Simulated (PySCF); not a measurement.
**AlCl6 (SMILES [Cl][Al-3]([Cl])([Cl])([Cl])([Cl])[Cl]) (charge −3): density, localisation and related maps**

Input file:

```
{"job": {"kind": "nmr", "xc": "PBE0", "basis": {"default": "pcSseg-1", "Al": "pcSseg-2"}}, "charge": -3, "multiplicity": 1}
Al     0.013987    -0.015951    -0.009450
Cl     0.002891    -0.025971     2.395215
Cl     0.024832    -0.004055    -2.415239
Cl     2.421117     0.002442     0.000665
Cl    -2.395868    -0.031571    -0.019976
Cl    -0.006014     2.391080    -0.003854
Cl     0.030915    -2.417985    -0.015920
```

Run with:

```sh
OMP_NUM_THREADS=1 python probes_run.py task.json out
```

Geometry: PBE0-D3(BJ)/def2-SVP.

These are results of PySCF 2.14.0, PBE0/pcSseg-1 Al:pcSseg-2, SCF density, gas phase, non-relativistic, not measurements.

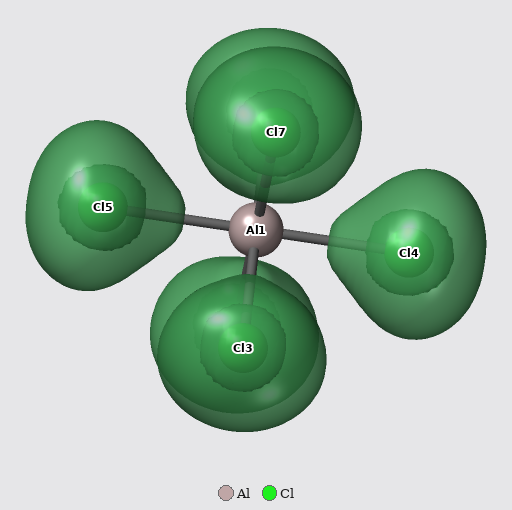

Figure 1. Isosurface of the electron localisation function at 0.75 (green), seen across its widest extent. Only the valence region is drawn (cores and ρ < 0.01 e/Å³ removed).

Q: Where are the electrons localised?

A: At this value the surface marks out six regions on Cl in which the atom's valence shell and bonds are merged. Along the contacts the grid gives the following. Al–Cl (2.40 Å): the ELF peaks at about 0.90 in the valence shell of Cl, 0.9 Å from its nucleus, and is about 0.85 at the midpoint.

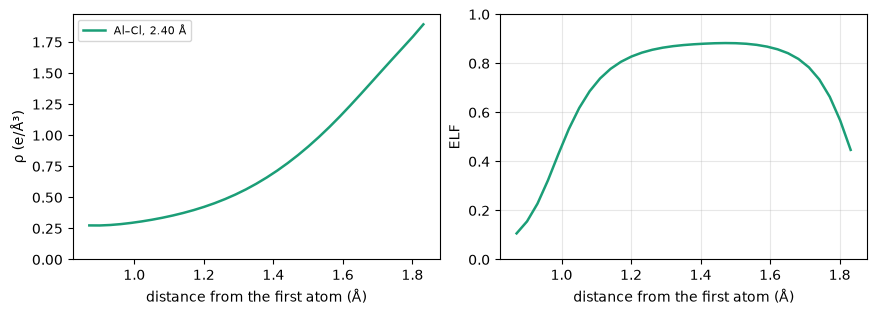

Figure 2. Electron density and electron localisation function along straight lines between neighbouring atoms. The curves leave out the atomic cores.

Q: What can be read from the curves?

A: Al–Cl (2.40 Å): the density is about 0.42 e/Å³ at the midpoint, with its minimum of 0.27 e/Å³ about 0.9 Å from Al; the ELF peaks at about 0.90 in the valence shell of Cl, 0.9 Å from its nucleus, and is about 0.85 at the midpoint.

Cost: the PBE0/pcSseg-1 Al:pcSseg-2 NMR shielding run behind this (7 atoms in its input) needed 29 s of wall time on one thread of Arm Neoverse V2, with a peak memory of 1.1 GiB. The host was shared with other jobs.
